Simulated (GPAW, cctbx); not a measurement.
# NaCl: deformation density and structure factors from DFT

Aim: compute the bonding part of the density of NaCl, find which reflections carry it, and see how it biases an ordinary refinement.

The structure was built from the rock-salt structure type, with a starting volume within about 10 % of a database entry's, and then relaxed; it need not be the stable form. All numbers below are calculated.

## Step 1: Relax the structure

The density hangs on the geometry, so cell and atoms are relaxed first, with the symmetry held. The cutoff is set higher than for the density because stress converges slowly with plane waves.

Settings: GPAW 26.7.0, PBE, 570 eV, 4×4×4 k-points, Fermi–Dirac width 0.05 eV, BFGS to 0.03 eV/Å.

```text
cell
1.0
     0.000000000    2.897140062    2.897140062
     2.897140062    0.000000000    2.897140062
     2.897140062    2.897140062    0.000000000
Na Cl
1 1
Direct
0.000000000 0.000000000 0.000000000
0.500000000 0.500000000 0.500000000
```

```console
$ OMP_NUM_THREADS=1 mpirun -n 4 gpaw python run.py > gpaw.log
```

```text
BFGS:    0       -6.760768        0.175498
BFGS:    1       -6.761985        0.164279
BFGS:    2       -6.768887        0.013287
cell  4.0176 4.0176 4.0176  60.00 60.00 60.00
volume 45.855 A^3, largest force 0.000 eV/A, largest stress 0.09 GPa
```

After 2 steps the volume has changed by -5.7 % and the energy by -0.008 eV; the largest stress left is 0.09 GPa. It took 7.3 s on 4 cores of Arm Neoverse V2 (shared host), peak memory 0.78 GiB.

Relaxed structure: Fm-3m (no. 225), a = 5.6818 Å, b = 5.6818 Å, c = 5.6818 Å, α = 90.00°, β = 90.00°, γ = 90.00°.

| atom | mult. | x | y | z |
| --- | --- | --- | --- | --- |
| Cl1 | 4 | 1/2 | 0 | 0 |
| Na1 | 4 | 0 | 0 | 0 |

## Step 2: The all-electron density

X-rays see the whole electron density, so the PAW density is rebuilt with its core regions. Subtracting spherical free atoms from the same code cancels the cores and leaves the deformation density Δρ, the part due to bonding.

Settings: PBE, 450 eV, 6×6×6 k-points, Fermi–Dirac width 0.05 eV; primitive cell of 2 atoms.

```console
$ OMP_NUM_THREADS=1 mpirun -n 4 gpaw python run.py > gpaw.log
```

```text
|iter:   1|       0s |   -6.816482 | -0.89 |       |
|iter:   2|       1s |   -6.799514 | -2.96 | -1.32 |
|iter:   3|       1s |   -6.745293 | -2.04 | -1.35 |
...
|iter:   6|       1s |   -6.752836c| -5.63 | -3.30 |
|iter:   7|       1s |   -6.752842c| -6.63 | -3.70 |
|iter:   8|       1s |   -6.752842c| -8.11c| -4.81c|
```

```text
grid (40, 40, 40)  electrons 28.000  moved by bonding 0.323 e
deformation density beyond 0.5 A of the nuclei: max 0.051, min -0.020 e/A^3
atom        x       y       z   Voronoi charge  moment
Cl1    0.5000  0.5000  0.5000     -0.259       0.00
Na2    0.0000  0.0000  0.0000      0.259       0.00
mean inner potential of superposed free atoms 10.035 V
total magnetic moment 0.000 muB
```

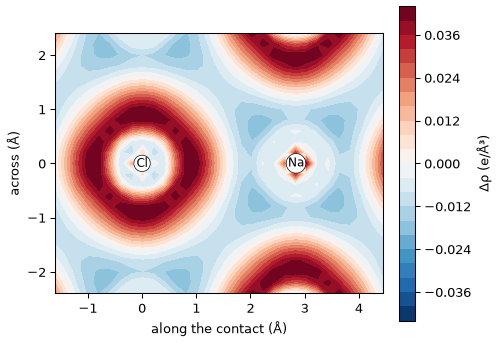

Deformation density in a plane through the shortest contact of the Cl atom at the origin; red gains electrons, blue loses them.

Cl gains most (-0.26 e) and Na loses most (+0.26 e), as electronegativity suggests. Such charges fall far short of formal ones, since overlapping free atoms already put density on their neighbours. Along the shortest contact from the Cl atom at the map's origin, Cl–Na at 2.84 Å, Δρ is +0.01 e/Å³ at the midpoint and highest, +0.05, 0.88 Å from Cl (points within 0.5 Å of a nucleus left out): little piles up between the atoms, as in an ionic contact (the run has a band gap). Point values carry grid noise of about 0.01 e/Å³. The run needed 8 iterations, 3.2 s.

## Step 3: Structure factors

The Fourier components of Δρ, added to those of the free atoms, give the static X-ray structure factors; the Mott–Bethe relation turns them into the Fourier components V of the potential that fast electrons feel.

```text
static structure factors of the conventional cell: F in electrons, V (Mott-Bethe) in volts
   h  k  l      d  |F| table  |F| free   |F| DFT   change   |V| free  |V| DFT  change %
   1  1  1  3.2804    18.105    18.160    18.974    0.814     1.570    1.351    -13.9
   0  2  0  2.8409    85.633    85.597    86.150    0.553     5.325    5.213     -2.1
   0  2  2  2.0088    73.203    73.125    73.056   -0.070     3.920    3.927      0.2
   1  3  1  1.7131    10.905    11.139    10.884   -0.254     0.943    0.962      2.0
   2  2  2  1.6402    65.194    65.129    64.940   -0.189     3.151    3.164      0.4
   0  4  0  1.4204    59.509    59.452    59.416   -0.036     2.649    2.651      0.1
   1  3  3  1.3035    10.692    10.812    10.668   -0.144     0.560    0.566      1.1
   0  4  2  1.2705    55.207    55.148    55.091   -0.057     2.293    2.295      0.1
   2  4  2  1.1598    51.790    51.723    51.675   -0.048     2.026    2.028      0.1
   3  3  3  1.0935    11.545    11.555    11.502   -0.054     0.372    0.373      0.4
   1  5  1  1.0935    11.545    11.555    11.530   -0.025     0.372    0.373      0.2
   0  4  4  1.0044    46.568    46.490    46.484   -0.006     1.651    1.652      0.0
   1  5  3  0.9604    12.275    12.227    12.229    0.002     0.271    0.271     -0.0
   2  4  4  0.9470    44.476    44.401    44.401    0.000     1.515    1.515     -0.0
```

The largest X-ray change is +0.81 e on 111, 4.5 % of |F|. For electrons V goes as (Z − F)/g², so a change of F counts against Z − F, which is small at low angle and wherever the atoms' terms cancel: |V| of 111 moves by -13.9 % (1.57 to 1.35 V) against +4.5 % in |F|. The last three rows change by 0.01 e or less, against 0.81 e at the top: the effect is concentrated at low angle. The tabulated Hartree–Fock atoms differ from the free DFT atoms by up to 0.23 e, so the choice of reference atom matters too.

## Step 4: The functional ladder

The same geometry is run with other functionals, to see whether the bonding signal is larger than the spread between approximations. Free atoms are LDA for LDA and PBE otherwise, meta-GGAs and hybrids keep PBE cores; hybrids take a coarser mesh, so PBE is repeated on it.

```csv
run,ΔF 111 (e),ΔF 020 (e),ΔF 131 (e),q(Cl) (e),moved (e),time
PBE,+0.814,+0.553,-0.254,-0.259,0.323,3.2 s
LDA,+0.736,+0.456,-0.230,-0.235,0.291,3 s
revPBE,+0.865,+0.614,-0.295,-0.278,0.354,3.4 s
r2SCAN,+0.815,+0.567,-0.360,-0.274,0.361,6.4 s
HSE06 4×4×4,+0.828,+0.594,-0.328,-0.273,0.354,2.1 min
PBE 4×4×4,+0.815,+0.554,-0.254,-0.259,0.324,3 s
PBE 300 eV,+0.813,+0.551,-0.253,-0.258,0.320,3 s
PBE 650 eV,+0.815,+0.554,-0.252,-0.259,0.325,3.9 s
PBE 3×3×3,+0.825,+0.565,-0.255,-0.262,0.328,2.8 s
PBE width 1.2 (unsound),+0.684,+0.438,-0.213,-0.217,0.269,3.4 s
```

At the base's settings ΔF(111) spans +0.736 to +0.865 e, a spread of 16 % of the PBE value; over the three listed reflections the spread is at most 51 %, so the sign holds and the size hangs on the functional. Like for like on the coarse mesh, ΔF(111) goes from +0.815 e (PBE) to +0.828 e (HSE06), at 42 times the time; the mesh alone moves PBE by +0.001 e. The run marked unsound (smearing far too wide) misses ΔF(111) by 0.130 e. The hybrid runs use crystal symmetry and a single coarse mesh, with no separate check of either. Times are from shared hosts.

## Step 5: Refining ordinary atoms against data with bonding

Routine crystallography fits spherical atoms. To see the bias, intensities are simulated from tabulated atoms plus the DFT change ΔF, so that bonding alone can misfit (2084 reflections of the full sphere, merged to the counts below, to 0.45 Å, 0.5 % proportional noise plus counting noise, assumed isotropic U as listed, Δρ smeared by the mean U) and refined with cctbx over different ranges.

| range | data | R1 | GooF | U Cl1 (true 0.0069) | U Na1 (true 0.0078) | largest shift (Å) | Δρ max, min (e/Å³) |
| --- | --- | --- | --- | --- | --- | --- | --- |
| all data | 78 | 0.0029 | 1.86 | 0.0069 | 0.0078 | 0.0000 | 0.07, -0.04 |
| low resolution, d > 0.84 | 18 | 0.0035 | 3.45 | 0.0070 | 0.0078 | 0.0000 | 0.04, -0.02 |
| high order, d < 0.75 | 55 | 0.0025 | 1.01 | 0.0069 | 0.0078 | 0.0000 | 0.03, -0.03 |
| occupancies free, d > 0.7 | 26 | 0.0033 | 3.00 | 0.0069 | 0.0078 | 0.0000 | 0.06, -0.03 |

With all data GooF is 1.86, so the misfit of spherical atoms stands above the noise; the top residual peak lies 1.05 Å from Cl and 1.79 Å from Na. No U is off by more than 3 s.u. at low resolution. Symmetry fixes every coordinate, so the shifts are zero by construction. With Cl1 held at 1 and the scale free, the other occupancies refine to Na1 0.998(0.003), within three s.u. of full.

## Step 6: Answer

Bonding moves 0.32 e in the primitive cell of NaCl and changes the structure factors of the conventional cell in the table above by at most 0.81 e (111, 4.5 %). The shortest bond, Cl–Na, has Δρ = +0.01 e/Å³ at its midpoint, which with the charge transfer marks a mainly ionic contact. At the base's settings ΔF(111) spans +0.736 to +0.865 e, a spread of 16 % of the PBE value; over the three listed reflections the spread is at most 51 %, so the sign holds and the size hangs on the functional. With all data GooF is 1.86, so the misfit of spherical atoms stands above the noise. Limits: static density, frozen cores, no spin–orbit coupling.

[Outputs are excerpts: Python notices, other lines and further rows are left out; steps that failed or that the build refused (PBEsol, TPSS) are not shown.]

[Logs are printed without paths, hosts, clocks, repeated set-up lines and the standing remarks that a program may print on its own settings, such as how far it seeks lower states.]
